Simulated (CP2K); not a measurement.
**One shape, several levels: C3H6O (SMILES CC(C)=O)**

We compute a comparison of 4 runs (AM1, GFN2-xTB, PM6, GFN1-xTB) of C3H6O. 

The calculation is run with CP2K 2026.2.

## Step 1: Starting point

C3H6O: 10 atoms, total charge 0, spin state singlet. As SMILES, `CC(C)=O`. The C1–C2 distance was set to 1.958 Å, away from the relaxed value.

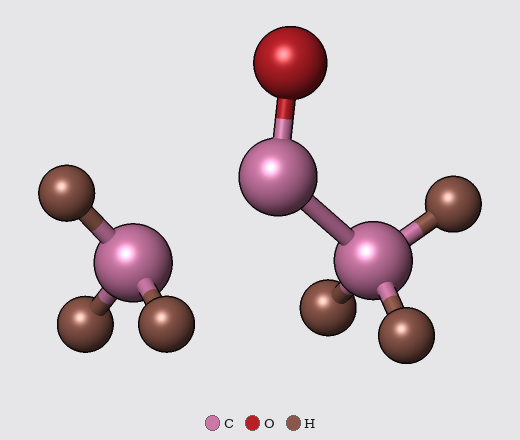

The structure, seen from a chosen angle (carbon pink, oxygen red, hydrogen brown).

## Step 2: A single-point energy at AM1 (run 1)

Input file qs.inp:

```
&GLOBAL
   PROJECT_NAME qs
   RUN_TYPE ENERGY
   PRINT_LEVEL MEDIUM
&END GLOBAL

&FORCE_EVAL
   METHOD Quickstep
   &DFT
      &QS
         METHOD AM1
         EPS_DEFAULT 1.0E-10
         &SE
            &COULOMB
               CUTOFF [angstrom] 50
               RC_RANGE [angstrom] 0
            &END COULOMB
            &EXCHANGE
               CUTOFF [angstrom] 50
               RC_RANGE [angstrom] 0
            &END EXCHANGE
         &END SE
      &END QS
      &POISSON
         PERIODIC NONE
         POISSON_SOLVER ANALYTIC
      &END POISSON
      &SCF
         SCF_GUESS ATOMIC
         EPS_SCF 1.0E-07
         MAX_SCF 30
         &OT
            MINIMIZER DIIS
            PRECONDITIONER FULL_ALL
         &END OT
         &OUTER_SCF
            EPS_SCF 1.0E-07
            MAX_SCF 8
         &END OUTER_SCF
      &END SCF
      &PRINT
         &MOMENTS
            PERIODIC F
            REFERENCE COM
            MAX_MOMENT 1
         &END MOMENTS
         &MO_CUBES
            NLUMO 5
            NHOMO -1
            WRITE_CUBE F
         &END MO_CUBES
         &HIRSHFELD OFF
         &END HIRSHFELD
      &END PRINT
   &END DFT
   &SUBSYS
      &CELL
         ABC 15.5 15.4 15.3
         PERIODIC NONE
      &END CELL
      &COORD
         C      6.862588     8.715892     6.929867
         C      8.502512     7.679808     7.196233
         C      8.529612     6.766908     8.393933
         O      9.439512     7.767908     6.442733
         H      5.988788     8.058692     6.924067
         H      6.727588     9.412992     7.762367
         H      6.918288     9.271592     5.995767
         H      7.770612     5.987008     8.280433
         H      9.511212     6.307508     8.492633
         H      8.280611     7.319108     9.304233
      &END COORD
   &END SUBSYS
&END FORCE_EVAL
```

Command:

```sh
OMP_NUM_THREADS=1 cp2k.psmp -i qs.inp -o qs.out
```

What it wrote:

```text
CP2K| version string:                                       CP2K version 2026.2
[...]
 GLOBAL| Method name                                                        CP2K
[...]
 GLOBAL| Run type                                                         ENERGY
[...]
                             - Atoms:                                         10
[...]
                             - Spherical basis functions:                     22
[...]
 Number of electrons:                                                         24
[...]
     1 OT DIIS     0.15E+00    0.0     0.41671264       -23.8444860682 -2.38E+01
[...]
     9 OT DIIS     0.15E+00    0.0     0.00000010       -28.8635732860 -7.53E-12
  *** SCF run converged in     9 steps ***
  Core-core repulsion energy [eV]:                           1486.61345954593025
  Core Hamiltonian energy [eV]:                             -1236.37710168548824
  Two-electron integral energy [eV]:                        -2071.30826003565153
  Electronic energy [eV]:                                   -2272.03123170331401
  Total energy [eV]:                                         -785.41777215738364
  Atomic reference energy [eV]:                               785.29579831921501
  Heat of formation [kcal/mol]:                                -2.81278375218412
[...]
 SE_DIPOLE| Moment [Debye]          1.85658675       0.41715314      -1.79228119
 SE_DIPOLE| Derivative [a.u.]       0.00000000       0.00000000       0.00000000
 *** WARNING in qs_scf_post_se.F:140 :: Printing of MO cube files not ***
 *** implemented for Semi-Empirical method.                           ***
 ENERGY| Total FORCE_EVAL ( QS ) energy [hartree]            -28.863573286007117
[...]
```

Wall time 0.59 s (1 thread of Arm Neoverse V1, shared host).

## Step 3: The energy at GFN2-xTB (run 2)

Input file qs.inp:

```
&FORCE_EVAL
  METHOD QUICKSTEP
  &DFT
    &QS
      METHOD XTB
      EPS_DEFAULT 1.0E-10
      &XTB
        GFN_TYPE TBLITE
        &TBLITE
          METHOD GFN2
        &END TBLITE
        CHECK_ATOMIC_CHARGES F
      &END XTB
    &END QS
    &POISSON
      PERIODIC NONE
      POISSON_SOLVER ANALYTIC
    &END POISSON
    &SCF
      SCF_GUESS ATOMIC
      EPS_SCF 1.0E-07
      MAX_SCF 150
      ADDED_MOS 4
      &DIAGONALIZATION
        ALGORITHM STANDARD
      &END DIAGONALIZATION
      &MIXING
        METHOD DIRECT_P_MIXING
        ALPHA 0.4
      &END MIXING
    &END SCF
    &PRINT
      &MOMENTS
        PERIODIC F
        REFERENCE COM
        MAX_MOMENT 1
      &END MOMENTS
      &MO ON
        ENERGIES T
        OCCUPATION_NUMBERS T
        NDIGITS 6
        &EACH
          QS_SCF 0
        &END EACH
        ADD_LAST NUMERIC
      &END MO
      &HIRSHFELD OFF
      &END HIRSHFELD
    &END PRINT
  &END DFT
  &SUBSYS
    &CELL
      ABC 19.5 19.4 19.3
      PERIODIC NONE
    &END CELL
    &COORD
      C     -1.141923     1.082783    -0.666966
      C      0.498000     0.046700    -0.400600
      C      0.525100    -0.866200     0.797100
      O      1.435000     0.134800    -1.154100
      H     -2.015723     0.425583    -0.672766
      H     -1.276923     1.779883     0.165534
      H     -1.086223     1.638483    -1.601066
      H     -0.233900    -1.646100     0.683600
      H      1.506700    -1.325600     0.895800
      H      0.276100    -0.314000     1.707400
    &END COORD
    &TOPOLOGY
      &CENTER_COORDINATES
      &END CENTER_COORDINATES
    &END TOPOLOGY
  &END SUBSYS
&END FORCE_EVAL

&GLOBAL
  PROJECT_NAME qs
  RUN_TYPE ENERGY
  PRINT_LEVEL MEDIUM
&END GLOBAL
```

Command:

```sh
OMP_NUM_THREADS=1 cp2k.psmp -i qs.inp -o qs.out
```

What it wrote:

```text
CP2K| version string:                                       CP2K version 2026.2
[...]
 GLOBAL| Method name                                                        CP2K
[...]
 GLOBAL| Run type                                                         ENERGY
[...]
                             - Atoms:                                         10
[...]
                             - Spherical basis functions:                     22
[...]
 Number of electrons:                                                         24
[...]
  *** SCF run converged in    15 steps ***
[...]
  Fermi energy:                                                -0.29445686507972
[...]
 TB_DIPOLE| Moment [Debye]         -1.34174981      -0.81075539       1.95561022
 TB_DIPOLE| Derivative [a.u.]       0.00000000       0.00000000       0.00000000
[...]
 ENERGY| Total FORCE_EVAL ( QS ) energy [hartree]            -13.478006788132992
[...]
```

It took 0.31 s on 1 thread of Arm Neoverse V1, shared host.

## Step 4: The energy at PM6 (run 3)

Input file molecule.xyz:

```xyz
10

C     -1.141923     1.082783    -0.666966
C      0.498000     0.046700    -0.400600
C      0.525100    -0.866200     0.797100
O      1.435000     0.134800    -1.154100
H     -2.015723     0.425583    -0.672766
H     -1.276923     1.779883     0.165534
H     -1.086223     1.638483    -1.601066
H     -0.233900    -1.646100     0.683600
H      1.506700    -1.325600     0.895800
H      0.276100    -0.314000     1.707400
```

Input file molecule.inp:

```
&GLOBAL
  PROJECT molecule
  RUN_TYPE ENERGY
  PRINT_LEVEL MEDIUM
&END
&FORCE_EVAL
  METHOD Quickstep
  &DFT
    ! Quickstep
    &QS
      METHOD PM6
      EPS_DEFAULT 1.0E-10
      &SE
        &COULOMB
          CUTOFF [angstrom] 50
          RC_RANGE [angstrom] 0
        &END
        &EXCHANGE
          CUTOFF [angstrom] 50
          RC_RANGE [angstrom] 0
        &END
      &END
    &END
    &POISSON
      PERIODIC NONE
      POISSON_SOLVER ANALYTIC
    &END
    ! self-consistent field
    &SCF
      SCF_GUESS ATOMIC
      EPS_SCF 1.0E-06
      MAX_SCF 150
      ADDED_MOS 2
      &DIAGONALIZATION
        ALGORITHM STANDARD
      &END
      &MIXING
        METHOD DIRECT_P_MIXING
        ALPHA 0.4
      &END
    &END
    ! extra output
    &PRINT
      &MOMENTS
        PERIODIC F
        REFERENCE COM
        MAX_MOMENT 1
      &END
      &MO ON
        ENERGIES T
        OCCUPATION_NUMBERS T
        NDIGITS 6
        &EACH
          QS_SCF 0
        &END
        ADD_LAST NUMERIC
      &END
      &HIRSHFELD OFF
      &END
    &END
  &END
  ! structure
  &SUBSYS
    &CELL
      ABC 13.5 13.4 13.3
      PERIODIC NONE
    &END
    &TOPOLOGY
      COORD_FILE_NAME molecule.xyz
      COORD_FILE_FORMAT XYZ
      &CENTER_COORDINATES
      &END
    &END
  &END
&END
```

Command:

```sh
OMP_NUM_THREADS=1 cp2k.psmp molecule.inp > molecule.out
```

What it wrote:

```text
CP2K| version string:                                       CP2K version 2026.2
[...]
 GLOBAL| Method name                                                        CP2K
[...]
 GLOBAL| Run type                                                         ENERGY
[...]
                             - Atoms:                                         10
[...]
                             - Spherical basis functions:                     22
[...]
 Number of electrons:                                                         24
[...]
     1 P_Mix/Diag. 0.40E+00    0.0     0.74958969       -20.7129500663 -2.07E+01
[...]
    17 DIIS/Diag.  0.11E-06    0.0     0.00000014       -27.1624073806 -1.95E-12
  *** SCF run converged in    17 steps ***
  Core-core repulsion energy [eV]:                           1497.82320598372917
  Core Hamiltonian energy [eV]:                             -1204.07640570053127
  Two-electron integral energy [eV]:                        -2065.74698797135079
  Electronic energy [eV]:                                   -2236.94989968620666
  Total energy [eV]:                                         -739.12669370247772
  Atomic reference energy [eV]:                               738.58404031921486
  Heat of formation [kcal/mol]:                               -12.51388529234648
[...]
 SE_DIPOLE| Moment [Debye]          1.94144325       0.71776551      -2.25311598
 SE_DIPOLE| Derivative [a.u.]       0.00000000       0.00000000       0.00000000
 ENERGY| Total FORCE_EVAL ( QS ) energy [hartree]            -27.162407380629887
[...]
```

Run time: 0.32 s. Hardware: 1 thread of Arm Neoverse V1, shared host.

## Step 5: A single-point energy at GFN1-xTB (run 4)

molecule.xyz is that of step 4.

Input file qs.inp:

```
&GLOBAL
  PROJECT_NAME qs
  RUN_TYPE ENERGY
  PRINT_LEVEL MEDIUM
&END GLOBAL
&FORCE_EVAL
  METHOD QS
  &DFT
    CHARGE 0
    MULTIPLICITY 1
    &QS
      METHOD XTB
      EPS_DEFAULT 1.0E-10
      &XTB
        GFN_TYPE TBLITE
        &TBLITE
          METHOD GFN1
        &END TBLITE
        CHECK_ATOMIC_CHARGES F
      &END XTB
    &END QS
    &POISSON
      PERIODIC NONE
      POISSON_SOLVER ANALYTIC
    &END POISSON
    &SCF
      SCF_GUESS ATOMIC
      EPS_SCF 1.0E-07
      MAX_SCF 150
      ADDED_MOS 4
      &DIAGONALIZATION
        ALGORITHM STANDARD
      &END DIAGONALIZATION
      &MIXING
        METHOD DIRECT_P_MIXING
        ALPHA 0.4
      &END MIXING
      &SMEAR ON
        METHOD FERMI_DIRAC
        ELECTRONIC_TEMPERATURE [K] 300
      &END SMEAR
    &END SCF
    &PRINT
      &MOMENTS
        PERIODIC F
        REFERENCE COM
        MAX_MOMENT 1
      &END MOMENTS
      &MO ON
        ENERGIES T
        OCCUPATION_NUMBERS T
        NDIGITS 6
        &EACH
          QS_SCF 0
        &END EACH
        ADD_LAST NUMERIC
      &END MO
      &HIRSHFELD OFF
      &END HIRSHFELD
    &END PRINT
  &END DFT
  &SUBSYS
    &CELL
      ABC [angstrom] 15.5 15.4 15.3
      PERIODIC NONE
    &END CELL
    &TOPOLOGY
      COORD_FILE_NAME molecule.xyz
      COORD_FILE_FORMAT XYZ
      &CENTER_COORDINATES
      &END CENTER_COORDINATES
    &END TOPOLOGY
  &END SUBSYS
&END FORCE_EVAL
```

Command:

```sh
OMP_NUM_THREADS=1 cp2k.psmp -i qs.inp -o qs.out
```

What it wrote:

```text
CP2K| version string:                                       CP2K version 2026.2
[...]
 GLOBAL| Method name                                                        CP2K
[...]
 GLOBAL| Run type                                                         ENERGY
[...]
                             - Atoms:                                         10
[...]
                             - Spherical basis functions:                     28
[...]
 Number of electrons:                                                         24
[...]
  *** SCF run converged in    16 steps ***
[...]
  Fermi energy:                                                -0.32661303820501
[...]
 TB_DIPOLE| Moment [Debye]         -1.87550411      -0.72175761       2.20534298
 TB_DIPOLE| Derivative [a.u.]       0.00000000       0.00000000       0.00000000
[...]
 ENERGY| Total FORCE_EVAL ( QS ) energy [hartree]            -14.220613245149558
[...]
```

Run time: 0.33 s. Hardware: 1 thread of Arm Neoverse V1, shared host.

## Step 6: All runs side by side

| run | level | iteration cap | solver | energy (Eh) | dipole moment (D) | wall time |
| --- | --- | --- | --- | --- | --- | --- |
| 1 | AM1 | 30 | OT | -28.863573 | 2.61 | 0.59 s |
| 2 | GFN2-xTB | 150 | DIAG | -13.478007 | 2.51 | 0.31 s |
| 3 | PM6 | 150 | DIAG | -27.162407 | 3.06 | 0.32 s |
| 4 | GFN1-xTB | 150 | DIAG | -14.220613 | 2.98 | 0.33 s |

## Step 7: What came out

```
                                        quantity         value
                             run 4: total energy  -14.22061 Eh
run 4: dipole moment (from atomic charges alone)        2.98 D
                              run 4: HOMO energy     -12.00 eV
                              run 4: LUMO energy      -7.99 eV
                            run 4: HOMO–LUMO gap       4.01 eV
```

**Reading.** The dipole moment (its size) runs from 2.51 D (GFN2-xTB) to 3.06 D (PM6). Some of these are taken from atomic charges alone. Over runs 2, 3, 4 the HOMO–LUMO gap runs from 3.62 eV (GFN2-xTB) to 10.38 eV (PM6). Force-field and semi-empirical energies have zeros of their own, so their totals don't compare. All runs together took 1.6 s, the longest 0.59 s.
